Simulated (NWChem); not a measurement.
Single-point calculation, with input and output: CH$_{5}$BClNaS

- system: CH$_{5}$BClNaS
- method: r2SCAN/6-311+G**, RKS (NWChem 7.3.0)

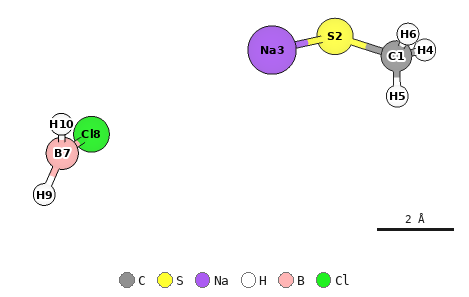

Fig. 1: The structure (ball-and-stick view, seen at a tilt; atoms are numbered from 1 in the order of the input). Sticks mark near contacts. Bond lengths as drawn: B–Cl 1.73 Å, B–H 1.19 Å, C–H 1.09 Å, C–S 1.82 Å and Na–S 2.48 Å.

**The input**
```
echo
start mymol
memory 2200 mb
charge 0

geometry units angstrom noautosym nocenter noautoz
   C    -0.413100    0.331700   -0.391900
   S    -0.168900   -1.222400    0.527100
   Na    2.035300   -1.083000    1.651500
   H    -1.385700    0.292700   -0.886900
   H     0.344900    0.476700   -1.165000
   H    -0.412500    1.204300    0.265200
   B     7.526180   -4.101700    2.428660
   Cl    5.939530   -4.603670    1.944610
   H     8.452590   -4.461270    1.773650
   H     7.627100   -3.417190    3.396960
end

basis spherical bse
   * library 6-311+G**
end

dft
   xc r2scan
   grid fine
   convergence energy 1e-08
   iterations 100
   mulliken
   noprint "final vectors analysis"
end

task dft
```

Machine: 1 thread of Intel Xeon (Sapphire Rapids), 16 GiB of memory available, shared host.

Launch command:
```bash
nwchem mymol.nw > mymol.out
```

**Output**
```
============================== echo of input deck ==============================
echo
start mymol
memory 2200 mb
charge 0

geometry units angstrom noautosym nocenter noautoz
   C    -0.413100    0.331700   -0.391900
   S    -0.168900   -1.222400    0.527100
   Na    2.035300   -1.083000    1.651500
   H    -1.385700    0.292700   -0.886900
   H     0.344900    0.476700   -1.165000
   H    -0.412500    1.204300    0.265200
   B     7.526180   -4.101700    2.428660
   Cl    5.939530   -4.603670    1.944610
   H     8.452590   -4.461270    1.773650
   H     7.627100   -3.417190    3.396960
end

basis spherical bse
   * library 6-311+G**
end

dft
   xc r2scan
   grid fine
   convergence energy 1e-08
   iterations 100
   mulliken
   noprint "final vectors analysis"
end

task dft
================================================================================

             Northwest Computational Chemistry Package (NWChem) 7.3.0
             --------------------------------------------------------

           Job information
           ---------------

    nwchem branch   = 7.3.0
    use scalapack   = T
    input           = mymol.nw
    prefix          = mymol.
    data base       = ./mymol.db
    status          = startup
    nproc           =        1

           Memory information
           ------------------

    heap     =     72089594 doubles =      550.0 Mbytes
    stack    =     72089599 doubles =      550.0 Mbytes
    global   =    144179200 doubles =     1100.0 Mbytes (distinct from heap & stack)
    total    =    288358393 doubles =     2200.0 Mbytes
    verify   = yes
    hardfail = no

           Directory information
           ---------------------

  0 permanent = .
  0 scratch   = .

                                NWChem Input Module
                                -------------------

 Scaling coordinates for geometry "geometry" by  1.889725989
 (inverse scale =  0.529177249)

                             Geometry "geometry" -> ""
                             -------------------------

 Output coordinates in angstroms (scale by  1.889725989 to convert to a.u.)

  No.       Tag          Charge          X              Y              Z
 ---- ---------------- ---------- -------------- -------------- --------------
    1 C                    6.0000    -0.41310000     0.33170000    -0.39190000
    2 S                   16.0000    -0.16890000    -1.22240000     0.52710000
    3 Na                  11.0000     2.03530000    -1.08300000     1.65150000
    4 H                    1.0000    -1.38570000     0.29270000    -0.88690000
    5 H                    1.0000     0.34490000     0.47670000    -1.16500000
    6 H                    1.0000    -0.41250000     1.20430000     0.26520000
    7 B                    5.0000     7.52618000    -4.10170000     2.42866000
    8 Cl                  17.0000     5.93953000    -4.60367000     1.94461000
    9 H                    1.0000     8.45259000    -4.46127000     1.77365000
   10 H                    1.0000     7.62710000    -3.41719000     3.39696000

      Atomic Mass
      -----------

      C                 12.000000
      S                 31.972070
      Na                22.989800
      H                  1.007825
      B                 11.009310
      Cl                34.968850

 Effective nuclear repulsion energy (a.u.)     203.0247879740

            Nuclear Dipole moment (a.u.)
            ----------------------------
        X                 Y               Z
 ---------------- ---------------- ----------------
   322.0784724252  -253.5196859910   137.6368317755

            XYZ format geometry
            -------------------
    10
 geometry
 C                    -0.41310000     0.33170000    -0.39190000
 S                    -0.16890000    -1.22240000     0.52710000
 Na                    2.03530000    -1.08300000     1.65150000
 H                    -1.38570000     0.29270000    -0.88690000
 H                     0.34490000     0.47670000    -1.16500000
 H                    -0.41250000     1.20430000     0.26520000
 B                     7.52618000    -4.10170000     2.42866000
 Cl                    5.93953000    -4.60367000     1.94461000
 H                     8.45259000    -4.46127000     1.77365000
 H                     7.62710000    -3.41719000     3.39696000

 ==============================================================================
                                internuclear distances
 ------------------------------------------------------------------------------
       center one      |      center two      | atomic units |  angstroms
 ------------------------------------------------------------------------------
    2 S                |   1 C                |     3.44294  |     1.82193
    3 Na               |   2 S                |     4.68340  |     2.47835
    4 H                |   1 C                |     2.06361  |     1.09201
    5 H                |   1 C                |     2.06428  |     1.09237
    6 H                |   1 C                |     2.06423  |     1.09234
    8 Cl               |   7 B                |     3.27514  |     1.73313
    9 H                |   7 B                |     2.24914  |     1.19020
   10 H                |   7 B                |     2.24897  |     1.19010
 ------------------------------------------------------------------------------
                         number of included internuclear distances:          8
 ==============================================================================

 ==============================================================================
                                 internuclear angles
 ------------------------------------------------------------------------------
        center 1       |       center 2       |       center 3       |  degrees
 ------------------------------------------------------------------------------
    2 S                |   1 C                |   4 H                |   108.52
    2 S                |   1 C                |   5 H                |   112.16
    2 S                |   1 C                |   6 H                |   112.20
    4 H                |   1 C                |   5 H                |   107.58
    4 H                |   1 C                |   6 H                |   107.56
    5 H                |   1 C                |   6 H                |   108.62
    1 C                |   2 S                |   3 Na               |   107.46
    8 Cl               |   7 B                |   9 H                |   118.12
    8 Cl               |   7 B                |  10 H                |   118.13
    9 H                |   7 B                |  10 H                |   123.75
 ------------------------------------------------------------------------------
                            number of included internuclear angles:         10
 ==============================================================================

 Summary of "ao basis" -> "" (spherical)
 ------------------------------------------------------------------------------
       Tag                 Description            Shells   Functions and Types
 ---------------- ------------------------------  ------  ---------------------
 *                         6-311+G**                  on all atoms

                                 NWChem DFT Module
                                 -----------------

                      Basis "ao basis" -> "ao basis" (spherical)
                      -----
  [basis functions not shown]

 Summary of "ao basis" -> "ao basis" (spherical)
 ------------------------------------------------------------------------------
       Tag                 Description            Shells   Functions and Types
 ---------------- ------------------------------  ------  ---------------------
 C                         6-311+G**                10       22   5s4p1d
 S                         6-311+G**                14       30   7s6p1d
 Na                        6-311+G**                14       30   7s6p1d
 H                         6-311+G**                 4        6   3s1p
 B                         6-311+G**                10       22   5s4p1d
 Cl                        6-311+G**                14       30   7s6p1d

 Summary of "ao basis" -> "ao basis" (spherical)
 ------------------------------------------------------------------------------
       Tag                 Description            Shells   Functions and Types
 ---------------- ------------------------------  ------  ---------------------
 C                         6-311+G**                10       22   5s4p1d
 S                         6-311+G**                14       30   7s6p1d
 Na                        6-311+G**                14       30   7s6p1d
 H                         6-311+G**                 4        6   3s1p
 B                         6-311+G**                10       22   5s4p1d
 Cl                        6-311+G**                14       30   7s6p1d

  Caching 1-el integrals
  itol2e modified to match energy
  convergence criterion.
  tol_rho modified to match energy
  convergence criterion.

            General Information
            -------------------
          SCF calculation type: DFT
          Wavefunction type:  closed shell.
          No. of atoms     :    10
          No. of electrons :    60
           Alpha electrons :    30
            Beta electrons :    30
          Charge           :     0
          Spin multiplicity:     1
          Use of symmetry is: off; symmetry adaption is: off
          Maximum number of iterations: 100
          AO basis - number of functions:   164
                     number of shells:    82
          Convergence on energy requested:  1.00D-08
          Convergence on density requested:  1.00D-05
          Convergence on gradient requested:  5.00D-04

              XC Information
              --------------
                      r^2SCAN Method XC Functional
               r^2SCAN metaGGA Exchange Functional  1.000
                     r^2SCAN Correlation Potential  1.000

             Grid Information
             ----------------
          Grid used for XC integration:  fine
          Radial quadrature: Mura-Knowles
          Angular quadrature: Lebedev.
          Tag              B.-S. Rad. Rad. Pts. Rad. Cut. Ang. Pts.
          ---              ---------- --------- --------- ---------
          C                   0.70       70          24.0       590
          S                   1.00      123          22.0       770
          Na                  1.80      123          20.0       770
          H                   0.35       60          25.0       590
          B                   0.85       70          24.0       590
          Cl                  1.00      123          21.0       770
          Grid pruning is: on
          Number of quadrature shells:   809
          Spatial weights used:  Erf1

          Convergence Information
          -----------------------
          Convergence aids based upon iterative change in
          total energy or number of iterations.
          Levelshifting, if invoked, occurs when the
          HOMO/LUMO gap drops below (HL_TOL):  1.00D-02
          DIIS, if invoked, will attempt to extrapolate
          using up to (NFOCK): 10 stored Fock matrices.

                    Damping( 0%)  Levelshifting(0.5)       DIIS
                  --------------- ------------------- ---------------
          dE  on:    start            ASAP                start
          dE off:    2 iters        100 iters           100 iters

      Screening Tolerance Information
      -------------------------------
          Density screening/tol_rho:  1.00D-11
          AO Gaussian exp screening on grid/accAOfunc:  18
          CD Gaussian exp screening on grid/accCDfunc:  20
          XC Gaussian exp screening on grid/accXCfunc:  20
          Schwarz screening/accCoul:  1.00D-09

      Superposition of Atomic Density Guess
      -------------------------------------

 Sum of atomic energies:       -1083.50581918

      Non-variational initial energy
      ------------------------------

 Total energy =   -1084.751115
 1-e energy   =   -1901.371642
 2-e energy   =     613.595738
 HOMO         =      -0.290748
 LUMO         =      -0.046864

   Time after variat. SCF:      0.8

     ---------------------------------------------
      Total Density - Mulliken Population Analysis
     ---------------------------------------------

    Atom       Charge   Shell Charges
 -----------   ------   -------------------------------------------------------
    1 C    6     6.61   1.10  0.89  0.56  0.78  1.53  0.56  1.08  0.06  0.00  0.05
    2 S   16    16.72   0.78  1.19  0.95  1.04  1.10  0.88  1.85  4.05  1.06  3.00  1.06 -0.13 -0.13  0.02
    3 Na  11    10.27   0.70  1.28  1.17  0.83  0.14  0.04  2.30  3.59  0.13  0.03  0.01 -0.00 -0.00  0.03
    4 H    1     0.80   0.25  0.44  0.10  0.02
    5 H    1     0.80   0.24  0.44  0.10  0.02
    6 H    1     0.80   0.24  0.44  0.10  0.02
    7 B    5     4.81   1.13  0.86  0.31  0.74  0.77  0.47  0.39  0.03  0.04  0.07
    8 Cl  17    17.14   0.78  1.19  0.91  1.08  0.99  0.99  7.41 -1.50  1.05  3.10  1.32 -0.06 -0.14  0.01
    9 H    1     1.02   0.25  0.57  0.19  0.01
   10 H    1     1.02   0.25  0.57  0.19  0.01
   Time prior to 1st pass:      0.8

 Grid_pts file          = ./mymol.gridpts.0
 Record size in doubles =  12289        No. of grid_pts per rec  =   3070
 Max. records in memory =    225        Max. recs in file   = *********

           Memory utilization after 1st SCF pass:
           Heap Space remaining (MW):       35.76            35759018
          Stack Space remaining (MW):       72.09            72088476

   convergence    iter        energy       DeltaE   RMS-Dens  Diis-err    time
 ---------------- ----- ----------------- --------- --------- ---------  ------
 d= 0,ls=0.0,diis     1  -1086.5029902255 -1.29D+03  1.45D-02  1.43D+00     4.8
 d= 0,ls=0.0,diis     2  -1084.7761399342  1.73D+00  1.45D-02  4.52D+00     8.4
 d= 0,ls=0.0,diis     3  -1086.4689766799 -1.69D+00  2.81D-03  5.88D-01    12.0
 d= 0,ls=0.0,diis     4  -1086.5566265095 -8.76D-02  1.94D-03  7.58D-02    15.6
 d= 0,ls=0.0,diis     5  -1086.5710856864 -1.45D-02  1.10D-03  2.12D-02    19.1
  Resetting Diis
 d= 0,ls=0.0,diis     6  -1086.5742247325 -3.14D-03  4.27D-04  3.52D-03    23.3
 d= 0,ls=0.0,diis     7  -1086.5747085953 -4.84D-04  1.81D-04  1.47D-04    27.9
 d= 0,ls=0.0,diis     8  -1086.5746991871  9.41D-06  1.03D-04  2.13D-04    32.4
 d= 0,ls=0.0,diis     9  -1086.5747294111 -3.02D-05  1.45D-05  6.19D-06    36.6
 d= 0,ls=0.0,diis    10  -1086.5747303065 -8.95D-07  4.76D-06  1.41D-07    40.6
 d= 0,ls=0.0,diis    11  -1086.5747303265 -2.00D-08  8.91D-07  1.03D-08    44.5
 d= 0,ls=0.0,diis    12  -1086.5747303278 -1.35D-09  2.95D-07  1.17D-09    48.4

         Total DFT energy =    -1086.574730327807
      One electron energy =    -1906.427981004605
           Coulomb energy =      696.490640430977
    Exchange-Corr. energy =      -79.662177728166
 Nuclear repulsion energy =      203.024787973986

 Numeric. integr. density =       60.000000978658

     Total iterative time =     47.6s

     ---------------------------------------------
      Total Density - Mulliken Population Analysis
     ---------------------------------------------

    Atom       Charge   Shell Charges
 -----------   ------   -------------------------------------------------------
    1 C    6     6.54   1.11  0.88  0.61  0.75  1.54  0.54  1.01  0.06 -0.01  0.05
    2 S   16    16.41   0.77  1.19  0.94  1.05  1.05  0.94  1.86  4.03  1.02  2.67  1.08 -0.10 -0.13  0.03
    3 Na  11    10.51   0.70  1.28  1.16  0.84  0.29  0.03  2.33  3.53  0.19  0.09  0.02 -0.00  0.00  0.05
    4 H    1     0.83   0.27  0.48  0.06  0.03
    5 H    1     0.86   0.27  0.48  0.07  0.03
    6 H    1     0.86   0.27  0.48  0.07  0.03
    7 B    5     5.09   1.13  0.85  0.42  0.70  0.97  0.44  0.41  0.05  0.03  0.09
    8 Cl  17    16.96   0.78  1.19  0.90  1.08  1.00  1.02  7.41 -1.51  1.08  2.97  1.25 -0.07 -0.16  0.02
    9 H    1     0.97   0.26  0.56  0.12  0.02
   10 H    1     0.98   0.26  0.57  0.13  0.02

     -------------------------------------------
      Total Density - Lowdin Population Analysis
     -------------------------------------------

    Atom       Charge   Shell Charges
 -----------   ------   -------------------------------------------------------
    1 C    6     6.33   1.05  0.92  0.60  0.50  1.45  0.33  1.12  0.08  0.19  0.10
    2 S   16    16.23   0.90  1.09  0.95  1.02  0.83  0.64  2.09  3.63  1.26  2.42  1.00  0.11  0.25  0.03
    3 Na  11    10.56   0.84  1.16  1.04  0.92  0.17  0.04  2.43  3.26  0.39  0.13  0.03  0.01  0.01  0.13
    4 H    1     0.96   0.28  0.44  0.16  0.07
    5 H    1     0.97   0.28  0.45  0.17  0.07
    6 H    1     0.97   0.28  0.45  0.17  0.07
    7 B    5     5.16   1.07  0.90  0.41  0.48  1.03  0.30  0.62  0.07  0.08  0.21
    8 Cl  17    16.81   0.90  1.08  0.94  1.03  0.82  0.76  4.49  0.93  1.69  2.63  1.19  0.13  0.20  0.02
    9 H    1     1.00   0.26  0.48  0.23  0.04
   10 H    1     1.01   0.26  0.48  0.23  0.04

 center of mass
 --------------
 x =   5.47366595 y =  -4.35823955 z =   2.37485011

 moments of inertia (a.u.)
 ------------------
        1820.482120832206        2209.200597464770       -1049.834073232858
        2209.200597464770        4284.406742953000         586.483965495498
       -1049.834073232858         586.483965495498        5381.359245908312

     Multipole analysis of the density
     ---------------------------------

     L   x y z        total         alpha         beta         nuclear
     -   - - -        -----         -----         ----         -------
     0   0 0 0     -0.000000    -30.000000    -30.000000     60.000000

     1   1 0 0      3.200097   -159.439188   -159.439188    322.078472
     1   0 1 0      0.506239    127.012962    127.012962   -253.519686
     1   0 0 1      1.402699    -68.117067    -68.117067    137.636832

     2   2 0 0    -16.096469  -1903.959614  -1903.959614   3791.822760
     2   1 1 0     -8.255414   1255.508508   1255.508508  -2519.272430
     2   1 0 1     12.774651   -646.909806   -646.909806   1306.594264
     2   0 2 0    -37.445250   -938.677751   -938.677751   1839.910252
     2   0 1 1     -4.176179    449.254928    449.254928   -902.686035
     2   0 0 2    -28.974858   -275.256798   -275.256798    521.538737

 Task  times  cpu:       48.4s     wall:       48.4s
 Total times  cpu:       48.4s     wall:       48.4s
```

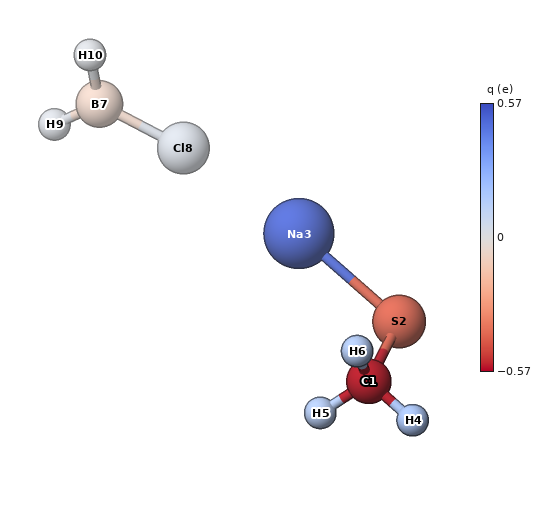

Fig. 2: Mulliken charges, as the colour of each atom (ball-and-stick view, seen at a tilt; atoms are numbered from 1 in the order of the input). By element: C −0.54, S −0.41, Na +0.49, H +0.02 to +0.17, B −0.09 and Cl +0.04 e.

**Summary**

```tsv
quantity	value
outcome	converged
total energy	−1086.574730 hartree
basis functions	164
dipole moment	8.97 D
wall time	49 s
peak memory	0.13 GiB
```
